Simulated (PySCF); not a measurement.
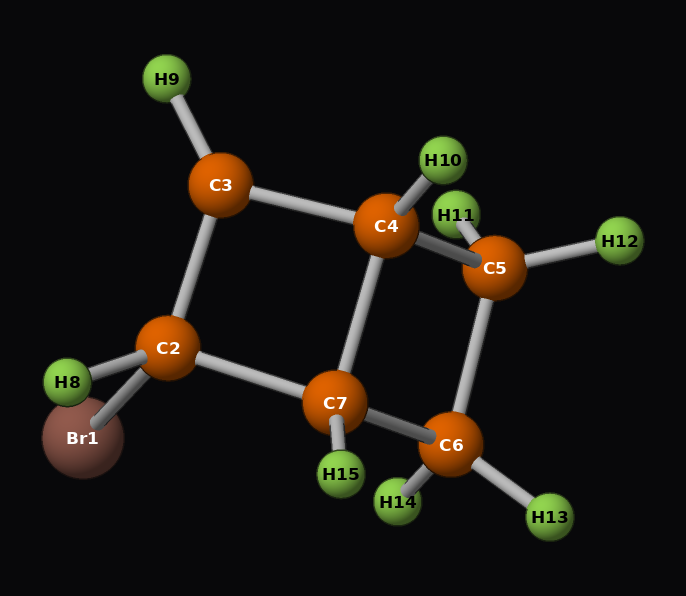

The questions are on Mulliken spin populations. State: neutral, doublet. The geometry was computed by an optimisation with GFN2-xTB. No frequency run is at hand to confirm it as a minimum. Method: UKS B3LYP, def2-TZVP-core on Br, pcH-1 on C H, non-relativistic (PySCF 2.14.0).

### Which atom carries the largest spin population?

C3 (0.86 e).

### Which atom has the lowest spin population?

C2 (−0.08 e); a negative value comes from spin polarisation.

List the Mulliken spin populations.

| atom | value (e) |
| --- | --- |
| Br1 | 0.17 |
| C2 | −0.08 |
| C3 | 0.86 |
| C4 | −0.07 |
| C5 | 0.07 |
| C6 | 0.00 |
| C7 | 0.02 |
| H8 | 0.04 |
| H9 | −0.03 |
| H10 | 0.02 |
| H11 | 0.00 |
| H12 | 0.01 |
| H13 | 0.00 |
| H14 | 0.00 |
| H15 | 0.00 |

Mulliken values depend strongly on the basis set. The geometry is semi-empirical. Around Br such bond lengths and angles can be off by a tenth of an ångström or more and by several degrees, and values that hang on the shape move with them.

The PySCF run behind this (15 atoms in its input) needed 2.3 min of wall time on one thread of Intel Xeon 6975P-C, with a peak memory of 1.3 GiB. The host was shared with other jobs.
